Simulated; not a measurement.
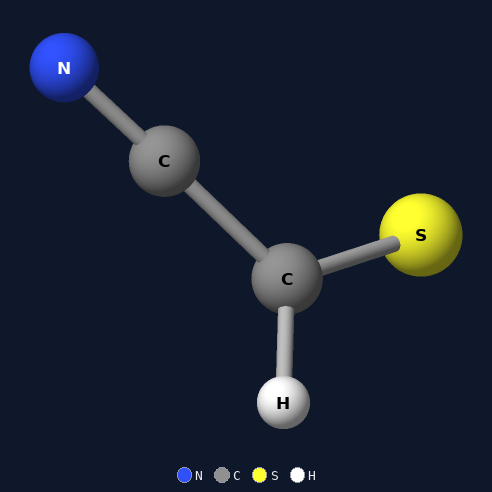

Every bond is drawn as one stick, whatever its order.

> Give the formula.

C2HNS, 5 atoms: 2 carbon, 1 hydrogen, 1 nitrogen and 1 sulfur.

> What is the point group of this geometry?

Cs.

> Count the bonded pairs by element.

1 C–N, 1 C–C, 1 C–S, 1 C–H.

> Name functional groups in it.

Among them: nitrile.

> Give a SMILES string for it.

N#CC=S

The parts below concern this one geometry. Atoms keep their numbers from picture to picture. Computed geometry: PBE0-D4/def2-TZVP optimisation. No frequency run is at hand to confirm it as a minimum.

**Geometry**

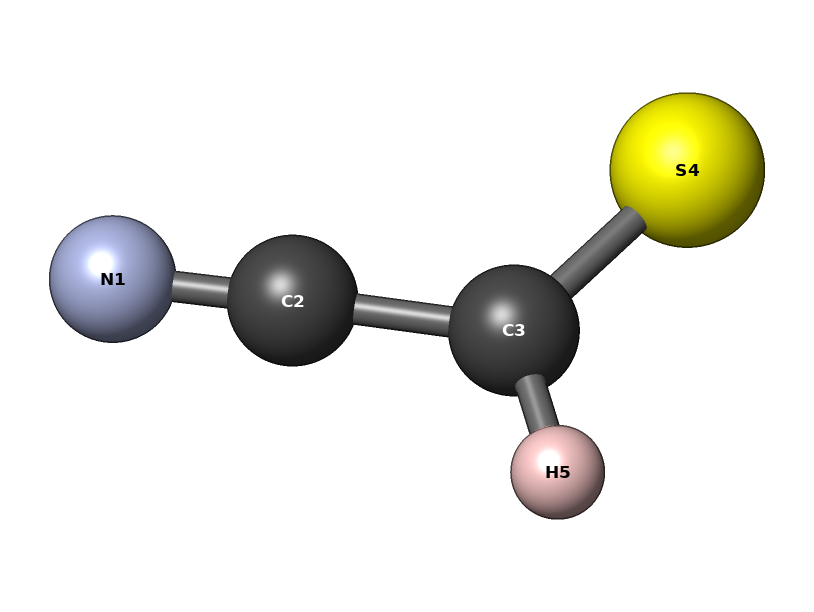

Atoms carry their numbers in the input. No frequency run is at hand to confirm it as a minimum.

Estimate the angles N1–C2–C3, C2–C3–S4, C2–C3–H5, S4–C3–H5.

| angle | degrees |
| --- | --- |
| N1–C2–C3 | 179.0 |
| C2–C3–S4 | 123.4 |
| C2–C3–H5 | 114.5 |
| S4–C3–H5 | 122.1 |

**Electronic properties**

No frequency run is at hand to confirm it as a minimum. Properties computed with RKS PBE0-D4/def2-TZVPP.

> Estimate the LUMO energy (Kohn–Sham orbital).

−3.92 eV.

> What is the HOMO energy (Kohn–Sham orbital)?

−7.68 eV.

**Dipole moment**

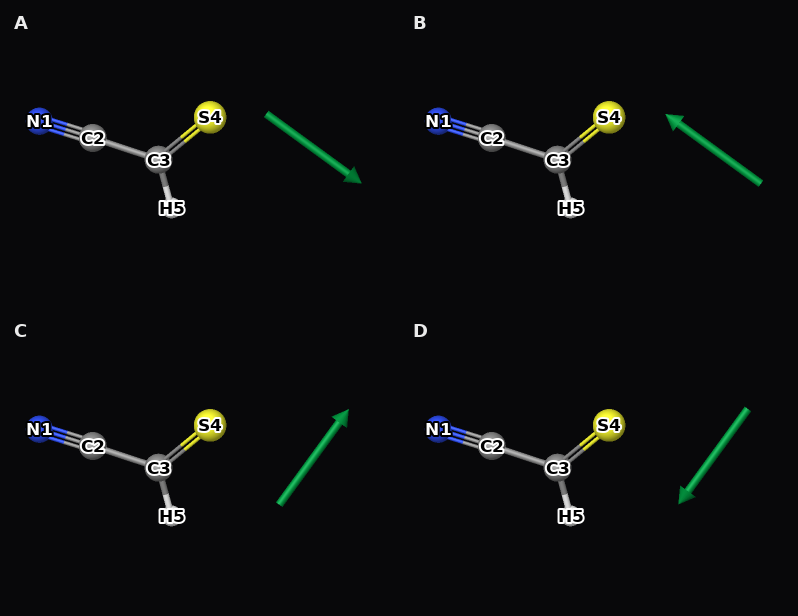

The same molecule four times, each with an arrow. No frequency run is at hand to confirm it as a minimum. Level of theory: RKS PBE0-D4/def2-TZVP.

> Which arrow points along the dipole moment, from the negative to the positive end?

A. The dipole moment is 2.59 D; it points from the side of N1 to the side of H5 (the outermost atoms at the two ends).

**Charges**

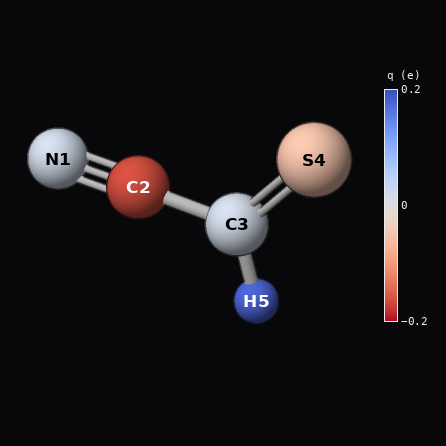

Atoms are coloured by their Mulliken charges. No frequency run is at hand to confirm it as a minimum. Level of theory: RKS PBE0-D4/def2-TZVP.

Give the Mulliken charges atom by atom.

```tsv
atom	value (e)
N1	0.02
C2	−0.16
C3	0.02
S4	−0.05
H5	0.18
```

Mulliken values depend strongly on the basis set and can even reverse the polarity of a bond.

Wall time of the runs with 5 atoms in the input: PBE0-D4/def2-TZVPP, 1.7 s; PBE0-D4/def2-TZVP relaxation, 17 s. They ran on 2 threads of Arm Neoverse V1. Launch command: `dft run in.yaml --threads 2 --pin off --events-out ev --progress --plain --max-ram 4352MiB`. This isn't a like-for-like benchmark. The hosts were shared with other jobs. The program was a development build.
